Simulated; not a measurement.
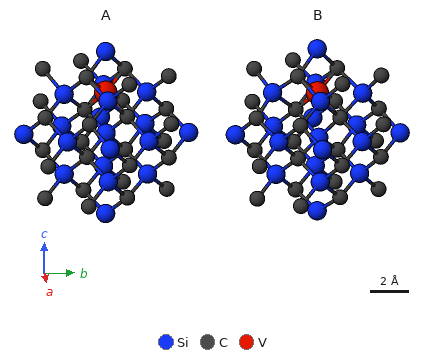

Two geometries of a defect cell of composition Si₃₂C₃₂V (cell charge +3), drawn at one scale. One is the start of a relaxation, the other its converged end. Style: ball-and-stick. Shown: the atoms within 5.0 Å of the atom that moves most (axes of the cell of the calculation (origin shifted)), from a free direction.

Method: DFT, PBEsol, PAW, plane waves. (plane-wave cutoff 420 eV; k-point mesh 1 × 1 × 1; mesh shifted by (0.25, 0.25, 0.25); collinear spin; atoms relaxed in a fixed cell; force threshold 0.03 eV/Å; at most 80 steps)

**Which one is relaxed?**

Structure B is the relaxed one. The atom that moves furthest is a Si atom (0.23 Å roughly along −c). Largest moves by element: Si 0.23 Å, C 0.09 Å, V 0.05 Å. The cell stays as it was. Some distances before and after: Si–Si 3.057 → 3.445 Å, Si–Si 3.082 → 3.405 Å, Si–V 2.161 → 2.387 Å, C–Si 1.869 → 2.080 Å. Bond angles that change, for instance: C–Si–C 105.5° → 117.5°, C–Si–C 108.3° → 118.8°, C–Si–C 109.4° → 119.6°. After 8 geometry steps the energy has fallen by 4.691 eV per cell of the calculation. Largest force component: 7 eV/Å at the start, 0.029 eV/Å at the end.

Limits of the set-up: the cell is charged, on a uniform background, and energies carry no finite-size correction.

Run time: the PBEsol relaxation behind this (65 atoms in its input) took 76 s of wall time on 7 threads of Arm Neoverse V2. The command was `dft run in.yaml --threads 7 --pin off --max-ram 13300MiB --runs-dir r --events-out ev --progress --plain`. The host was shared, and the program was a development build.
